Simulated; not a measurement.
Geometry relaxation of TaN (part 1 of 2)

The run: geometry relaxation of TaN (Fm-3m, 2 atoms in the cell). Method and program: DFT, PBE, PAW with the program's default frozen-core files, scalar-relativistic, no spin polarisation.

The structure was built on a prototype by a generator; it need not be a known phase. It belongs to a series of runs on one base structure; here: cell relaxed at zero pressure. Figures and captions count atoms from 1; the log counts them from 0 in places.

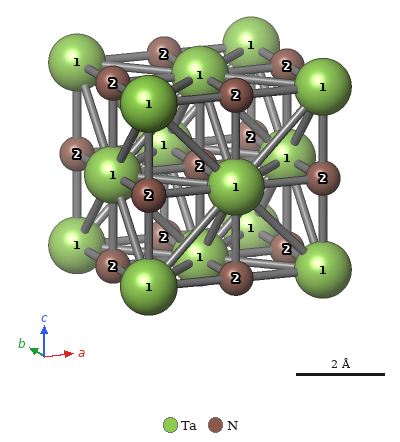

The structure as given in the input (ball-and-stick view of the cell 4 times as large as that of the calculation, set on its symmetry axes, seen slightly off an axis; atoms are numbered from 1 in the order of the input). Near neighbours in the crystal (not all of them lie inside the picture): Ta has 6 N at 2.15 Å and 12 Ta at 3.05 Å; N has 6 Ta at 2.15 Å.

## Input file
```yaml
crystal:
  lattice:
    - [0.0, 2.15443469, 2.15443469]
    - [2.15443469, 0.0, 2.15443469]
    - [2.15443469, 2.15443469, 0.0]
  atoms:
    - { symbol: Ta, position: [0.0, 0.0, 0.0] }
    - { symbol: "N", position: [0.5, 0.5, 0.5] }
kpoints:
  mp_grid: { grid: [16, 16, 16] }
scf:
  occupations: { method: fermi_dirac, width: 0.1 }
hamiltonian:
  xc: pbe
  pseudopotentials: { kind: paw }
output:
  forces: true
  stress: true
relax:
  f_tol: 0.005
  max_steps: 40
  cell: {}
```

Run on 1 thread of Arm Neoverse V2, 112 GiB of memory available, shared host.

Launch command:
```bash
dft run input.yaml --threads 1 --pin off --max-ram 3584MiB --backend cpu --events-out ev --progress --plain --runs-dir out
```

## Log
```
Engine: dft, aarch64-unknown-linux-gnu
Pseudopotentials: kind: paw
Pseudopotential: Ta, paw, valence charge 13, recommended cutoff 420 eV (normal), Ta.paw
Pseudopotential: N, paw, valence charge 5, recommended cutoff 420 eV (normal), N.paw
Functional definition: PBE
  parameter kappa = 0.804
  parameter beta = 0.06672455060314922
  exchange = pbe_x(kappa = kappa, mu = beta*pi^2/3)
  correlation = pbe_c(beta = beta)
Crystal: 2 atoms, lattice volume = 20.000 Å³
Basis set: ecut = 420 eV, 387 PW (Γ), exchange–correlation on 48×48×48 points (8 copies of the dense FFT grid, shifted against one another)
Bands: 13, of which v1, the nominal top of the filled ones, is band 9 counted from 1 (8 counted from 0)
Symmetry: 48 space group operations
Space group: Fm-3m (ITA 225), of the structure as read, at distance tolerance 2.7e-5 Å
k-points: 145 of 4096
Non-local potential: Ta, projectors of the file, l = 0: 3, l = 1: 2, l = 2: 2, l = 3: 1
Non-local potential: N, projectors of the file, l = 0: 2, l = 1: 2, l = 2: 1
PAW form: soft (Blöchl's): semilocal exchange-correlation on the pseudo side does not see the compensation charge
PAW one-centre angular grid: Ta, 590 points (default); XC on 64 Gauss nodes
PAW one-centre angular grid: N, 110 points (default); XC on 64 Gauss nodes
Initial density: superposition of atomic densities (neutral atoms: chi_scale 0, normalization atom), corrected by the library's trained network
Initial wavefunctions: pseudopotential atomic-orbital guess
Functional: x = pbe(κ = 0.804, μ = 0.2195149727645171), c = pbe(β = 0.06672455060314922)
SCF iter   1: F=—  HF=-10317.799105 eV  |F-HF|=—  |Δ(HF+E_count)|=         —  Δρ=2.69e-3  dr2=1.39e-3  ethr=1.77e-3  ⟨swp⟩=5.7  Hψ=22395  notcnv=0  defer=75
automatic band count: the SCF goes on with 17 bands, as 13 were too few: the levels above may hold too much charge
preconditioner: auto → none  [metal: Δε(μ)=0.009 eV  Ē_g=16.334 eV  σ=0.100 eV  W_gap=0.02  n_scr=8 (ndim 8)  ℏωp=26.3 eV  f_vac=0.000  D(μ)=0.85/eV (n_scr^D=8)  sad-step TF]
SCF iter   2: F=—  HF=-10317.798818 eV  |F-HF|=—  |Δ(HF+E_count)|=   2.87e-4  Δρ=1.77e-3  dr2=6.67e-4  ethr=7.73e-6  ⟨swp⟩=1.3  Hψ=3755  notcnv=0  defer=70
SCF iter   3: F=—  HF=-10317.798780 eV  |F-HF|=—  |Δ(HF+E_count)|=   3.79e-5  Δρ=3.31e-4  dr2=1.38e-5  ethr=3.70e-6  ⟨swp⟩=2.1  Hψ=2909  notcnv=0  defer=70
SCF iter   4: F=—  HF=-10317.798775 eV  |F-HF|=—  |Δ(HF+E_count)|=   4.83e-6  Δρ=4.56e-5  dr2=2.25e-7  ethr=7.66e-8  ⟨swp⟩=1.9  Hψ=3000  notcnv=0  defer=70
iter 5 did not close the SCF: its close was put off for the readings that it lacked (scf_convergence_deferred on its scf_iter line)
SCF iter   5: F=-10317.798775 eV  HF=-10317.798776 eV  |F-HF|=1.00e-8  |Δ(HF+E_count)|=   1.99e-7  Δρ=1.13e-5  dr2=1.77e-8  ethr=1.25e-9  ⟨swp⟩=2.0  Hψ=3286  notcnv=0  defer=70
SCF iter   6: F=-10317.798776 eV  HF=-10317.798776 eV  |F-HF|=7.44e-10  |Δ(HF+E_count)|=   2.64e-9  Δρ=3.63e-6  dr2=1.33e-9  ethr=9.86e-11  ⟨swp⟩=2.0  Hψ=6846  notcnv=0
SCF 1 converged in 6 iterations: F = -10317.798776 eV  dr2 = 1.33e-9
  greatest PAW one-centre occupation: 0.999 electrons in one spin orbital (limit 2), on the Ta atom at site 0 (counted from 0), in its partial waves of l = 0
relax step   1: F+E_penalty+E_count = -10317.79877550 eV  Δ(F+E_penalty+E_count) = +0.000e0 eV  max|allowed force component| = 6.607e-30 eV/Å  Δτ_max = 0.0000 Å  P = +29.061 GPa  Ω = 20.000 Å³  (6 SCF iters, dr2 threshold 1.00e-7 eV, accepted)
Crystal: 2 atoms, lattice volume = 21.992 Å³
Basis set: ecut = 420 eV, 411 PW (Γ), exchange–correlation on 48×48×48 points (8 copies of the dense FFT grid, shifted against one another)
Bands: 17, of which v1, the nominal top of the filled ones, is band 9 counted from 1 (8 counted from 0)
Initial density: handed on by an earlier stage of this run
Initial wavefunctions: those handed on with the density
iter 1 solved again at ethr=3.61e-4 eV; its pass at ethr=3.10e-3 eV (dr2=6.50e-2 eV) is discarded
SCF iter   1: F=—  HF=-10317.927136 eV  |F-HF|=—  |Δ(HF+E_count)|=         —  Δρ=1.71e-2  dr2=6.51e-2  ethr=3.61e-4  ⟨swp⟩=1.3  Hψ=15838  notcnv=0
preconditioner: auto → none  [metal: Δε(μ)=0.005 eV  Ē_g=15.074 eV  σ=0.100 eV  W_gap=0.01  n_scr=8 (ndim 8)  ℏωp=25.0 eV  f_vac=0.000  D(μ)=0.94/eV (n_scr^D=8)]
SCF iter   2: F=—  HF=-10317.914315 eV  |F-HF|=—  |Δ(HF+E_count)|=   1.28e-2  Δρ=6.78e-3  dr2=1.20e-2  ethr=3.61e-4  ⟨swp⟩=2.0  Hψ=2707  notcnv=0
SCF iter   3: F=—  HF=-10317.911679 eV  |F-HF|=—  |Δ(HF+E_count)|=   2.64e-3  Δρ=8.22e-4  dr2=1.48e-4  ethr=6.65e-5  ⟨swp⟩=1.1  Hψ=2509  notcnv=0
SCF iter   4: F=—  HF=-10317.911650 eV  |F-HF|=—  |Δ(HF+E_count)|=   2.85e-5  Δρ=1.13e-4  dr2=2.51e-6  ethr=8.20e-7  ⟨swp⟩=1.4  Hψ=2710  notcnv=0
iter 5 did not close the SCF: its close was put off for the readings that it lacked (scf_convergence_deferred on its scf_iter line)
SCF iter   5: F=-10317.911650 eV  HF=-10317.911650 eV  |F-HF|=6.53e-9  |Δ(HF+E_count)|=   4.75e-9  Δρ=1.83e-5  dr2=4.61e-8  ethr=1.39e-8  ⟨swp⟩=2.2  Hψ=3132  notcnv=0
SCF iter   6: F=-10317.911650 eV  HF=-10317.911650 eV  |F-HF|=1.22e-9  |Δ(HF+E_count)|=   1.03e-8  Δρ=3.11e-6  dr2=1.56e-9  ethr=2.56e-10  ⟨swp⟩=2.0  Hψ=7507  notcnv=0
SCF 2 converged in 6 iterations: F = -10317.911650 eV  dr2 = 1.56e-9
relax step   2: F+E_penalty+E_count = -10317.91165010 eV  Δ(F+E_penalty+E_count) = -1.129e-1 eV  max|allowed force component| = 3.977e-30 eV/Å  Δτ_max = 0.0000 Å  P = -6.956 GPa  Ω = 21.992 Å³  energy of the carried Pulay correction = -6.303e-3 eV  (6 SCF iters, dr2 threshold 2.00e-7 eV, accepted)
Crystal: 2 atoms, lattice volume = 21.577 Å³
iter 1 solved again at ethr=1.17e-5 eV; its pass at ethr=3.10e-3 eV (dr2=2.11e-3 eV) is discarded
SCF iter   1: F=—  HF=-10317.923626 eV  |F-HF|=—  |Δ(HF+E_count)|=         —  Δρ=3.08e-3  dr2=2.04e-3  ethr=1.17e-5  ⟨swp⟩=2.5  Hψ=14010  notcnv=0
preconditioner: auto → none  [metal: Δε(μ)=0.003 eV  Ē_g=15.385 eV  σ=0.100 eV  W_gap=0.01  n_scr=8 (ndim 8)  ℏωp=25.3 eV  f_vac=0.000  D(μ)=0.92/eV (n_scr^D=8)]
SCF iter   2: F=—  HF=-10317.923222 eV  |F-HF|=—  |Δ(HF+E_count)|=   4.03e-4  Δρ=1.16e-3  dr2=3.44e-4  ethr=1.13e-5  ⟨swp⟩=1.0  Hψ=2465  notcnv=0
SCF iter   3: F=—  HF=-10317.923140 eV  |F-HF|=—  |Δ(HF+E_count)|=   8.25e-5  Δρ=1.75e-4  dr2=7.18e-6  ethr=1.91e-6  ⟨swp⟩=1.0  Hψ=2478  notcnv=0
SCF iter   4: F=—  HF=-10317.923138 eV  |F-HF|=—  |Δ(HF+E_count)|=   2.02e-6  Δρ=2.44e-5  dr2=1.07e-7  ethr=3.99e-8  ⟨swp⟩=1.3  Hψ=2598  notcnv=0
iter 5 did not close the SCF: its close was put off for the readings that it lacked (scf_convergence_deferred on its scf_iter line)
SCF iter   5: F=-10317.923138 eV  HF=-10317.923138 eV  |F-HF|=3.27e-11  |Δ(HF+E_count)|=   2.71e-8  Δρ=4.89e-6  dr2=2.88e-9  ethr=5.95e-10  ⟨swp⟩=2.2  Hψ=3650  notcnv=0
SCF iter   6: F=-10317.923138 eV  HF=-10317.923138 eV  |F-HF|=7.09e-11  |Δ(HF+E_count)|=   1.27e-9  Δρ=8.42e-7  dr2=9.76e-11  ethr=1.60e-11  ⟨swp⟩=1.6  Hψ=6368  notcnv=0
SCF 3 converged in 6 iterations: F = -10317.923138 eV  dr2 = 9.76e-11
relax step   3: F+E_penalty+E_count = -10317.92313759 eV  Δ(F+E_penalty+E_count) = -1.149e-2 eV  max|allowed force component| = 4.076e-30 eV/Å  Δτ_max = 0.0000 Å  P = -0.834 GPa  Ω = 21.577 Å³  energy of the carried Pulay correction = -5.039e-3 eV  (6 SCF iters, dr2 threshold 2.00e-7 eV, accepted)
Crystal: 2 atoms, lattice volume = 21.524 Å³
iter 1 solved again at ethr=2.10e-7 eV; its pass at ethr=3.10e-3 eV (dr2=3.77e-5 eV) is discarded
SCF iter   1: F=—  HF=-10317.923451 eV  |F-HF|=—  |Δ(HF+E_count)|=         —  Δρ=4.10e-4  dr2=3.61e-5  ethr=2.10e-7  ⟨swp⟩=2.5  Hψ=13099  notcnv=0
preconditioner: auto → none  [metal: Δε(μ)=0.003 eV  Ē_g=15.405 eV  σ=0.100 eV  W_gap=0.01  n_scr=8 (ndim 8)  ℏωp=25.3 eV  f_vac=0.000  D(μ)=0.92/eV (n_scr^D=8)]
SCF iter   2: F=—  HF=-10317.923442 eV  |F-HF|=—  |Δ(HF+E_count)|=   8.81e-6  Δρ=1.54e-4  dr2=6.01e-6  ethr=2.01e-7  ⟨swp⟩=1.0  Hψ=2465  notcnv=0
iter 3 did not close the SCF: its close was put off for the readings that it lacked (scf_convergence_deferred on its scf_iter line)
SCF iter   3: F=-10317.923440 eV  HF=-10317.923441 eV  |F-HF|=1.00e-7  |Δ(HF+E_count)|=   1.47e-6  Δρ=2.45e-5  dr2=1.41e-7  ethr=3.34e-8  ⟨swp⟩=1.0  Hψ=2465  notcnv=0
iter 4 did not close the SCF: its close was put off for the readings that it lacked (scf_convergence_deferred on its scf_iter line)
SCF iter   4: F=-10317.923441 eV  HF=-10317.923441 eV  |F-HF|=9.35e-10  |Δ(HF+E_count)|=   3.59e-8  Δρ=3.41e-6  dr2=2.09e-9  ethr=7.85e-10  ⟨swp⟩=1.3  Hψ=2562  notcnv=0
iter 5 did not close the SCF: its close was put off for the readings that it lacked (scf_convergence_deferred on its scf_iter line)
SCF iter   5: F=-10317.923441 eV  HF=-10317.923441 eV  |F-HF|=5.46e-12  |Δ(HF+E_count)|=  6.78e-10  Δρ=6.99e-7  dr2=5.87e-11  ethr=1.16e-11  ⟨swp⟩=2.1  Hψ=3663  notcnv=0
SCF iter   6: F=-10317.923441 eV  HF=-10317.923441 eV  |F-HF|=9.09e-12  |Δ(HF+E_count)|=  2.36e-11  Δρ=1.21e-7  dr2=2.05e-12  ethr=1.00e-12  ⟨swp⟩=1.0  Hψ=5527  notcnv=0
SCF 4 converged in 6 iterations: F = -10317.923441 eV  dr2 = 2.05e-12
relax step   4: F+E_penalty+E_count = -10317.92344053 eV  Δ(F+E_penalty+E_count) = -3.029e-4 eV  max|allowed force component| = 3.090e-30 eV/Å  Δτ_max = 0.0000 Å  P = -0.004 GPa  Ω = 21.524 Å³  energy of the carried Pulay correction = -4.876e-3 eV  (6 SCF iters, dr2 threshold 2.00e-7 eV, accepted)
Initial wavefunctions: pseudopotential atomic-orbital guess (no wavefunctions were taken with the density)
iter 1 solved again at ethr=7.63e-8 eV; its pass at ethr=3.10e-3 eV (dr2=1.37e-5 eV) is discarded
SCF iter   1: F=—  HF=-10317.930351 eV  |F-HF|=—  |Δ(HF+E_count)|=         —  Δρ=6.95e-4  dr2=1.15e-5  ethr=7.63e-8  ⟨swp⟩=2.8  Hψ=18253  notcnv=0
preconditioner: auto → none  [metal: Δε(μ)=0.003 eV  Ē_g=15.403 eV  σ=0.100 eV  W_gap=0.01  n_scr=8 (ndim 8)  ℏωp=25.3 eV  f_vac=0.000  D(μ)=0.92/eV (n_scr^D=8)]
SCF iter   2: F=—  HF=-10317.930431 eV  |F-HF|=—  |Δ(HF+E_count)|=   8.02e-5  Δρ=3.35e-4  dr2=1.98e-6  ethr=6.41e-8  ⟨swp⟩=2.1  Hψ=3096  notcnv=0
SCF iter   3: F=—  HF=-10317.930457 eV  |F-HF|=—  |Δ(HF+E_count)|=   2.60e-5  Δρ=3.17e-5  dr2=2.56e-8  ethr=1.10e-8  ⟨swp⟩=2.0  Hψ=3126  notcnv=0
SCF iter   4: F=—  HF=-10317.930457 eV  |F-HF|=—  |Δ(HF+E_count)|=   2.32e-7  Δρ=1.74e-6  dr2=3.74e-10  ethr=1.42e-10  ⟨swp⟩=2.1  Hψ=3255  notcnv=0
iter 5 did not close the SCF: its close was put off for the readings that it lacked (scf_convergence_deferred on its scf_iter line)
SCF iter   5: F=-10317.930457 eV  HF=-10317.930457 eV  |F-HF|=7.28e-12  |Δ(HF+E_count)|=  9.09e-12  Δρ=3.78e-7  dr2=1.17e-11  ethr=2.08e-12  ⟨swp⟩=2.1  Hψ=3686  notcnv=0
SCF iter   6: F=-10317.930457 eV  HF=-10317.930457 eV  |F-HF|=3.64e-12  |Δ(HF+E_count)|=  9.09e-12  Δρ=1.75e-8  dr2=4.59e-14  ethr=1.00e-12  ⟨swp⟩=4.0  Hψ=8737  notcnv=0
SCF 5 converged in 6 iterations: F = -10317.930457 eV  dr2 = 4.59e-14
relax step   5: F+E_penalty+E_count = -10317.93045734 eV  Δ(F+E_penalty+E_count) = -7.017e-3 eV  max|allowed force component| = 4.207e-30 eV/Å  Δτ_max = 0.0000 Å  P = +0.464 GPa  Ω = 21.524 Å³  stress off target by 4.64e-1 GPa  SCF on the basis re-selected at this cell (its energy is not comparable with the rows above)  (6 SCF iters)
basis re-selected at this cell: Δ(F+E_penalty+E_count) = -7.017e-3 eV, ΔP = +0.468 GPa vs the last step (what re-selecting the basis moved, of the pressure what is left beyond the Pulay correction that the steps carried, after the strain that the cell walked since its last selection, with what the two solves' SCF thresholds leave and, on support functions, any second-order correction that the steps lacked; it is no measure of the basis error at this ecutwfc). This SCF's stress stands 4.64e-1 GPa from its target on what of the cell is left free (relax.cell.stress_tol is 5.00e-2 GPa) and its largest allowed force component is 4.21e-30 eV/Å (relax.f_tol is 5.00e-3 eV/Å): not within both, so this SCF does not close the relaxation
Crystal: 2 atoms, lattice volume = 21.554 Å³
iter 1 solved again at ethr=6.49e-8 eV; its pass at ethr=3.10e-3 eV (dr2=1.17e-5 eV) is discarded
```

Time and hardware: the run behind this (2 atoms in its input) took 15 s of wall time on one thread of Arm Neoverse V2. The machine was shared, so the time is rough. The program was a development build.
